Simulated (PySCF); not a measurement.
# CS with other numerical set-ups

Aim: see how much the energy and properties of CS depend on the numerical set-up.

Program: PySCF 2.14.0. Level of theory: each script names its method and basis. These are calculated values, not measurements.

1 further run of the same task is left out (it didn't finish).

## (1) The system as given

CS: 2 atoms, charge 0, spin multiplicity 1.

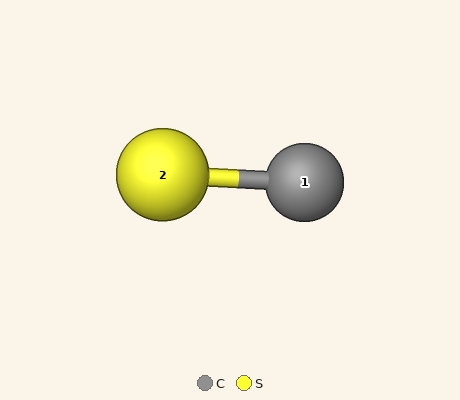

The starting geometry (carbon grey, sulfur yellow); atoms are numbered from 1 in the order of the file.

## (2) The base run

input.py reads:

```python
from pyscf import gto, scf

mol = gto.M(
    atom='C 0 0 0; S 0 0 1.526',
    basis='sto-3g',
    charge=0,
    spin=0,
    verbose=4,
)
mf = scf.UHF(mol)
mf.kernel()
mf.nuc_grad_method().kernel()
mf.dip_moment()
print('orbital energies (hartree):', [e[max(0, n-3):n+3].round(4) for e, n in zip(mf.mo_energy, mol.nelec)])
```

On the command line:

```sh
python input.py
```

Its log is not repeated here.

It gives: E(SCF) = -430.471597 Eh, 12 cycles, μ = 0.97 D, gradient on the second atom 0.0108 Eh/bohr.

The bond length is a typed value, not an optimised one.

## (3) Cc-pvdz

Run 1 changes basis set: sto-3g → cc-pvdz.

Edit input.py of step 2 so:

```diff
@@ -4,3 +4,3 @@
     atom='C 0 0 0; S 0 0 1.526',
-    basis='sto-3g',
+    basis='cc-pvdz',
     charge=0,
```

On the command line:

```sh
python input.py
```

Standard output:

```text
PySCF version 2.14.0

[INPUT] verbose = 4
[INPUT] num. atoms = 2
[INPUT] num. electrons = 22
[INPUT] charge = 0
[INPUT] spin (= nelec alpha-beta = 2S) = 0
[INPUT] symmetry False subgroup None
[INPUT] Mole.unit = angstrom
[INPUT] Symbol           X                Y                Z      unit          X                Y                Z       unit  Magmom
[INPUT]  1 C      0.000000000000   0.000000000000   0.000000000000 AA    0.000000000000   0.000000000000   0.000000000000 Bohr   0.0
[INPUT]  2 S      0.000000000000   0.000000000000   1.526000000000 AA    0.000000000000   0.000000000000   2.883722066086 Bohr   0.0

nuclear repulsion = 33.2903094680996
number of shells = 10
number of NR pGTOs = 67
number of NR cGTOs = 32
basis = cc-pvdz
ecp = {}

******** <class 'pyscf.scf.uhf.UHF'> ********
method = UHF
initial guess = minao
damping factor = 0
level_shift factor = 0
DIIS = <class 'pyscf.scf.diis.CDIIS'>
diis_start_cycle = 1
diis_space = 8
diis_damp = 0
SCF conv_tol = 1e-09
SCF conv_tol_grad = None
SCF max_cycles = 50
direct_scf = True
direct_scf_tol = 1e-13
number electrons alpha = 11  beta = 11
Set gradient conv threshold to 3.16228e-05
init E= -435.440669544285
[... the frontier-level lines of each cycle are left out ...]
cycle= 1 E= -435.289064969364  delta_E= 0.152  |g|= 0.24  |ddm|= 1.12
cycle= 2 E= -435.305734830888  delta_E= -0.0167  |g|= 0.198  |ddm|= 0.417
cycle= 3 E= -435.328988119487  delta_E= -0.0233  |g|= 0.0262  |ddm|= 0.173
cycle= 4 E= -435.329670671278  delta_E= -0.000683  |g|= 0.0078  |ddm|= 0.0499
cycle= 5 E= -435.329768164577  delta_E= -9.75e-05  |g|= 0.00255  |ddm|= 0.0221
cycle= 6 E= -435.329778587314  delta_E= -1.04e-05  |g|= 0.000649  |ddm|= 0.00812
cycle= 7 E= -435.329779286607  delta_E= -6.99e-07  |g|= 0.000145  |ddm|= 0.00215
cycle= 8 E= -435.329779357239  delta_E= -7.06e-08  |g|= 0.000121  |ddm|= 0.000318
cycle= 9 E= -435.32977944591  delta_E= -8.87e-08  |g|= 0.000108  |ddm|= 0.000396
cycle= 10 E= -435.329779807001  delta_E= -3.61e-07  |g|= 3.41e-05  |ddm|= 0.00267
cycle= 11 E= -435.329779835519  delta_E= -2.85e-08  |g|= 1.28e-05  |ddm|= 0.000832
cycle= 12 E= -435.329779836625  delta_E= -1.11e-09  |g|= 3.4e-06  |ddm|= 0.000156
cycle= 13 E= -435.329779836651  delta_E= -2.65e-11  |g|= 7.45e-07  |ddm|= 2.11e-05
Extra cycle  E= -435.329779836652  delta_E= -5.68e-13  |g|= 4.34e-07  |ddm|= 1.11e-06
converged SCF energy = -435.329779836652  <S^2> = 2.0843771e-11  2S+1 = 1

******** <class 'pyscf.grad.uhf.Gradients'> for <class 'pyscf.scf.uhf.UHF'> ********
unit = Eh/Bohr
--------------- UHF gradients ---------------
         x                y                z
0 C     0.0000000000    -0.0000000000    -0.0000561544
1 S    -0.0000000000     0.0000000000     0.0000561544
----------------------------------------------
Dipole moment(X, Y, Z, Debye): -0.00000, -0.00000,  1.50536
orbital energies (hartree): [array([-0.4668, -0.4629, -0.4629,  0.0719,  0.0719,  0.2768]), array([-0.4668, -0.4629, -0.4629,  0.0719,  0.0719,  0.2768])]
```

Run time: 0.77 s. Hardware: 1 thread, shared host.

Result: E(SCF) = -435.329780 Eh (-132.1979 eV from the base), 13 cycles, μ = 1.51 D, gradient on the second atom 0.0001 Eh/bohr.

## (4) Cartesian functions on

Run 2 changes Cartesian functions: off → on.

Edit input.py of step 2 so:

```diff
@@ -7,2 +7,3 @@
     spin=0,
+    cart=True,
     verbose=4,
```

On the command line:

```sh
python input.py
```

Standard output:

```text
PySCF version 2.14.0

[INPUT] verbose = 4
[INPUT] num. atoms = 2
[INPUT] num. electrons = 22
[INPUT] charge = 0
[INPUT] spin (= nelec alpha-beta = 2S) = 0
[INPUT] symmetry False subgroup None
[INPUT] Mole.unit = angstrom
[INPUT] Cartesian GTO integrals (6d 10f)
[INPUT] Symbol           X                Y                Z      unit          X                Y                Z       unit  Magmom
[INPUT]  1 C      0.000000000000   0.000000000000   0.000000000000 AA    0.000000000000   0.000000000000   0.000000000000 Bohr   0.0
[INPUT]  2 S      0.000000000000   0.000000000000   1.526000000000 AA    0.000000000000   0.000000000000   2.883722066086 Bohr   0.0

nuclear repulsion = 33.2903094680996
number of shells = 8
number of NR pGTOs = 42
number of NR cGTOs = 14
basis = sto-3g
ecp = {}

******** <class 'pyscf.scf.uhf.UHF'> ********
method = UHF
initial guess = minao
damping factor = 0
level_shift factor = 0
DIIS = <class 'pyscf.scf.diis.CDIIS'>
diis_start_cycle = 1
diis_space = 8
diis_damp = 0
SCF conv_tol = 1e-09
SCF conv_tol_grad = None
SCF max_cycles = 50
direct_scf = True
direct_scf_tol = 1e-13
number electrons alpha = 11  beta = 11
Set gradient conv threshold to 3.16228e-05
init E= -430.141047995457
[... the frontier-level lines of each cycle are left out ...]
cycle= 1 E= -430.445520873974  delta_E= -0.304  |g|= 0.194  |ddm|= 1.57
cycle= 2 E= -430.446450014216  delta_E= -0.000929  |g|= 0.194  |ddm|= 0.505
cycle= 3 E= -430.471338764143  delta_E= -0.0249  |g|= 0.0127  |ddm|= 0.242
cycle= 4 E= -430.471565408929  delta_E= -0.000227  |g|= 0.00441  |ddm|= 0.0426
cycle= 5 E= -430.471589596427  delta_E= -2.42e-05  |g|= 0.000573  |ddm|= 0.0155
cycle= 6 E= -430.47159024307  delta_E= -6.47e-07  |g|= 0.000297  |ddm|= 0.00186
cycle= 7 E= -430.47159077271  delta_E= -5.3e-07  |g|= 0.000282  |ddm|= 0.00155
cycle= 8 E= -430.471594059416  delta_E= -3.29e-06  |g|= 0.000207  |ddm|= 0.0113
cycle= 9 E= -430.47159731632  delta_E= -3.26e-06  |g|= 0.000125  |ddm|= 0.024
cycle= 10 E= -430.471597379754  delta_E= -6.34e-08  |g|= 6.32e-05  |ddm|= 0.00356
cycle= 11 E= -430.471597382373  delta_E= -2.62e-09  |g|= 7.08e-06  |ddm|= 0.00011
cycle= 12 E= -430.47159738242  delta_E= -4.7e-11  |g|= 9.16e-07  |ddm|= 4.34e-05
Extra cycle  E= -430.471597382421  delta_E= -6.25e-13  |g|= 6.38e-07  |ddm|= 2.4e-06
converged SCF energy = -430.471597382421  <S^2> = 1.0640377e-12  2S+1 = 1

******** <class 'pyscf.grad.uhf.Gradients'> for <class 'pyscf.scf.uhf.UHF'> ********
unit = Eh/Bohr
--------------- UHF gradients ---------------
         x                y                z
0 C    -0.0000000000    -0.0000000000    -0.0107784489
1 S     0.0000000000     0.0000000000     0.0107784489
----------------------------------------------
Dipole moment(X, Y, Z, Debye): -0.00000, -0.00000,  0.97366
orbital energies (hartree): [array([-0.3506, -0.3506, -0.3407,  0.2535,  0.2535,  0.7083]), array([-0.3506, -0.3506, -0.3407,  0.2535,  0.2535,  0.7083])]
```

It took 0.58 s on 1 thread, shared host.

Outcome: E(SCF) = -430.471597 Eh (no change), 12 cycles, μ = 0.97 D, gradient on the second atom 0.0108 Eh/bohr.

## (5) 6-31g

Run 3 changes basis set: sto-3g → 6-31g.

Edit input.py of step 2 so:

```diff
@@ -4,3 +4,3 @@
     atom='C 0 0 0; S 0 0 1.526',
-    basis='sto-3g',
+    basis='6-31g',
     charge=0,
```

On the command line:

```sh
python input.py
```

Standard output:

```text
PySCF version 2.14.0

[INPUT] verbose = 4
[INPUT] num. atoms = 2
[INPUT] num. electrons = 22
[INPUT] charge = 0
[INPUT] spin (= nelec alpha-beta = 2S) = 0
[INPUT] symmetry False subgroup None
[INPUT] Mole.unit = angstrom
[INPUT] Symbol           X                Y                Z      unit          X                Y                Z       unit  Magmom
[INPUT]  1 C      0.000000000000   0.000000000000   0.000000000000 AA    0.000000000000   0.000000000000   0.000000000000 Bohr   0.0
[INPUT]  2 S      0.000000000000   0.000000000000   1.526000000000 AA    0.000000000000   0.000000000000   2.883722066086 Bohr   0.0

nuclear repulsion = 33.2903094680996
number of shells = 12
number of NR pGTOs = 68
number of NR cGTOs = 22
basis = 6-31g
ecp = {}

******** <class 'pyscf.scf.uhf.UHF'> ********
method = UHF
initial guess = minao
damping factor = 0
level_shift factor = 0
DIIS = <class 'pyscf.scf.diis.CDIIS'>
diis_start_cycle = 1
diis_space = 8
diis_damp = 0
SCF conv_tol = 1e-09
SCF conv_tol_grad = None
SCF max_cycles = 50
direct_scf = True
direct_scf_tol = 1e-13
number electrons alpha = 11  beta = 11
Set gradient conv threshold to 3.16228e-05
init E= -435.324203400038
[... the frontier-level lines of each cycle are left out ...]
cycle= 1 E= -435.203877863055  delta_E= 0.12  |g|= 0.215  |ddm|= 1.19
cycle= 2 E= -435.214641045178  delta_E= -0.0108  |g|= 0.198  |ddm|= 0.482
cycle= 3 E= -435.237696160079  delta_E= -0.0231  |g|= 0.0234  |ddm|= 0.196
cycle= 4 E= -435.238324670245  delta_E= -0.000629  |g|= 0.00732  |ddm|= 0.0698
cycle= 5 E= -435.23842371922  delta_E= -9.9e-05  |g|= 0.00256  |ddm|= 0.0314
cycle= 6 E= -435.238432505362  delta_E= -8.79e-06  |g|= 0.000464  |ddm|= 0.00935
cycle= 7 E= -435.238432848424  delta_E= -3.43e-07  |g|= 0.000109  |ddm|= 0.00173
cycle= 8 E= -435.238432892198  delta_E= -4.38e-08  |g|= 8.9e-05  |ddm|= 0.000309
cycle= 9 E= -435.238432972709  delta_E= -8.05e-08  |g|= 6.91e-05  |ddm|= 0.000611
cycle= 10 E= -435.238433094508  delta_E= -1.22e-07  |g|= 1.22e-05  |ddm|= 0.0019
cycle= 11 E= -435.23843309621  delta_E= -1.7e-09  |g|= 4.72e-06  |ddm|= 0.000201
cycle= 12 E= -435.238433096318  delta_E= -1.08e-10  |g|= 1e-06  |ddm|= 5.08e-05
Extra cycle  E= -435.23843309632  delta_E= -1.71e-12  |g|= 5.98e-07  |ddm|= 2.97e-06
converged SCF energy = -435.23843309632  <S^2> = 7.6209261e-11  2S+1 = 1

******** <class 'pyscf.grad.uhf.Gradients'> for <class 'pyscf.scf.uhf.UHF'> ********
unit = Eh/Bohr
--------------- UHF gradients ---------------
         x                y                z
0 C    -0.0000000000     0.0000000000     0.0507217158
1 S     0.0000000000    -0.0000000000    -0.0507217158
----------------------------------------------
Dipole moment(X, Y, Z, Debye): -0.00000,  0.00000,  0.95269
orbital energies (hartree): [array([-0.4722, -0.4722, -0.4673,  0.0673,  0.0673,  0.2414]), array([-0.4722, -0.4722, -0.4673,  0.0673,  0.0673,  0.2414])]
```

Run time: 0.73 s. Hardware: 1 thread, shared host.

Result: E(SCF) = -435.238433 Eh (-129.7122 eV from the base), 12 cycles, μ = 0.95 D, gradient on the second atom -0.0507 Eh/bohr.

## (6) Density fitting def2-universal-jkfit

Run 4 changes density fitting: none → def2-universal-jkfit.

Edit input.py of step 2 so:

```diff
@@ -10,2 +10,3 @@
 mf = scf.UHF(mol)
+mf = mf.density_fit(auxbasis='def2-universal-jkfit')
 mf.kernel()
```

On the command line:

```sh
python input.py
```

Standard output:

```text
PySCF version 2.14.0

[INPUT] verbose = 4
[INPUT] num. atoms = 2
[INPUT] num. electrons = 22
[INPUT] charge = 0
[INPUT] spin (= nelec alpha-beta = 2S) = 0
[INPUT] symmetry False subgroup None
[INPUT] Mole.unit = angstrom
[INPUT] Symbol           X                Y                Z      unit          X                Y                Z       unit  Magmom
[INPUT]  1 C      0.000000000000   0.000000000000   0.000000000000 AA    0.000000000000   0.000000000000   0.000000000000 Bohr   0.0
[INPUT]  2 S      0.000000000000   0.000000000000   1.526000000000 AA    0.000000000000   0.000000000000   2.883722066086 Bohr   0.0

nuclear repulsion = 33.2903094680996
number of shells = 8
number of NR pGTOs = 42
number of NR cGTOs = 14
basis = sto-3g
ecp = {}

******** <class 'pyscf.df.df_jk.DFUHF'> ********
method = DFUHF
initial guess = minao
damping factor = 0
level_shift factor = 0
DIIS = <class 'pyscf.scf.diis.CDIIS'>
diis_start_cycle = 1
diis_space = 8
diis_damp = 0
SCF conv_tol = 1e-09
SCF conv_tol_grad = None
SCF max_cycles = 50
direct_scf = False
number electrons alpha = 11  beta = 11
Set gradient conv threshold to 3.16228e-05
******** <class 'pyscf.df.df.DF'> ********
auxbasis = def2-universal-jkfit
init E= -430.141357041383
[... the frontier-level lines of each cycle are left out ...]
cycle= 1 E= -430.445821141822  delta_E= -0.304  |g|= 0.194  |ddm|= 1.57
cycle= 2 E= -430.446750911162  delta_E= -0.00093  |g|= 0.194  |ddm|= 0.505
cycle= 3 E= -430.471641682484  delta_E= -0.0249  |g|= 0.0127  |ddm|= 0.242
cycle= 4 E= -430.471868400204  delta_E= -0.000227  |g|= 0.00441  |ddm|= 0.0426
cycle= 5 E= -430.471892597067  delta_E= -2.42e-05  |g|= 0.000573  |ddm|= 0.0155
cycle= 6 E= -430.47189324367  delta_E= -6.47e-07  |g|= 0.000297  |ddm|= 0.00186
cycle= 7 E= -430.471893773262  delta_E= -5.3e-07  |g|= 0.000282  |ddm|= 0.00155
cycle= 8 E= -430.471897059816  delta_E= -3.29e-06  |g|= 0.000207  |ddm|= 0.0113
cycle= 9 E= -430.471900316626  delta_E= -3.26e-06  |g|= 0.000125  |ddm|= 0.024
cycle= 10 E= -430.471900379998  delta_E= -6.34e-08  |g|= 6.32e-05  |ddm|= 0.00356
cycle= 11 E= -430.471900382616  delta_E= -2.62e-09  |g|= 7.08e-06  |ddm|= 0.00011
cycle= 12 E= -430.471900382663  delta_E= -4.67e-11  |g|= 9.15e-07  |ddm|= 4.33e-05
Extra cycle  E= -430.471900382664  delta_E= -7.96e-13  |g|= 6.38e-07  |ddm|= 2.4e-06
converged SCF energy = -430.471900382664  <S^2> = 1.055156e-12  2S+1 = 1

******** <class 'pyscf.df.grad.uhf.Gradients'> for <class 'pyscf.df.df_jk.DFUHF'> ********
unit = Eh/Bohr
--------------- DFUHF gradients ---------------
         x                y                z
0 C     0.0000000000     0.0000000000    -0.0107873081
1 S    -0.0000000000    -0.0000000000     0.0107873081
----------------------------------------------
Dipole moment(X, Y, Z, Debye):  0.00000, -0.00000,  0.97344
orbital energies (hartree): [array([-0.3506, -0.3506, -0.3407,  0.2535,  0.2535,  0.7083]), array([-0.3506, -0.3506, -0.3407,  0.2535,  0.2535,  0.7083])]
```

Run time: 0.6 s. Hardware: 1 thread, shared host.

Outcome: E(SCF) = -430.471900 Eh (-0.0082 eV from the base), 12 cycles, μ = 0.97 D, gradient on the second atom 0.0108 Eh/bohr.

## (7) All runs together

| run | E(SCF) (hartree) | from base (eV) | cycles | gap (eV) | SCF dipole (D) | functions |
| --- | --- | --- | --- | --- | --- | --- |
| base | -430.471597 | 0 | 12 | 16.17 | 0.97 | 14 |
| cc-pvdz | -435.329780 | -132.1979 | 13 | 14.55 | 1.51 | 32 |
| Cartesian functions on | -430.471597 | 0.0000 | 12 | 16.17 | 0.97 | 14 |
| 6-31g | -435.238433 | -129.7122 | 12 | 14.55 | 0.95 | 22 |
| density fitting def2-universal-jkfit | -430.471900 | -0.0082 | 12 | 16.17 | 0.97 | 14 |

Wall time on 1 thread, shared host, start-up included: base 0.66 s; cc-pvdz 0.77 s; Cartesian functions on 0.58 s; 6-31g 0.73 s; density fitting def2-universal-jkfit 0.6 s.

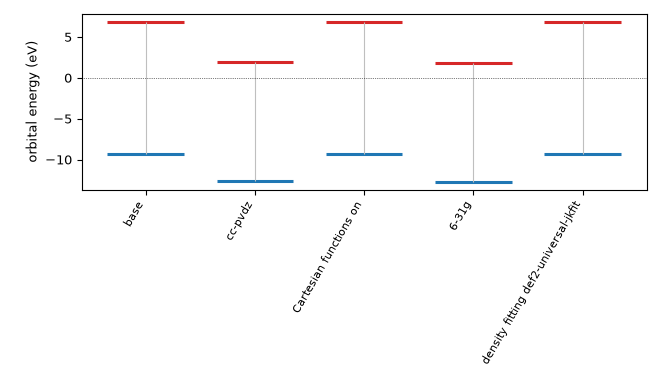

Frontier levels by run: filled blue, empty red.

In words: With Cartesian functions on the SCF ends at the base energy. The basis has no d shells, so the Cartesian switch can't act. The largest comparable shift of the SCF energy, -132.198 eV, comes with the run “cc-pvdz”. cc-pvdz (32 functions) gives an energy 132.20 eV lower than sto-3g (14). 6-31g (22 functions) gives an energy 129.71 eV lower than sto-3g (14).
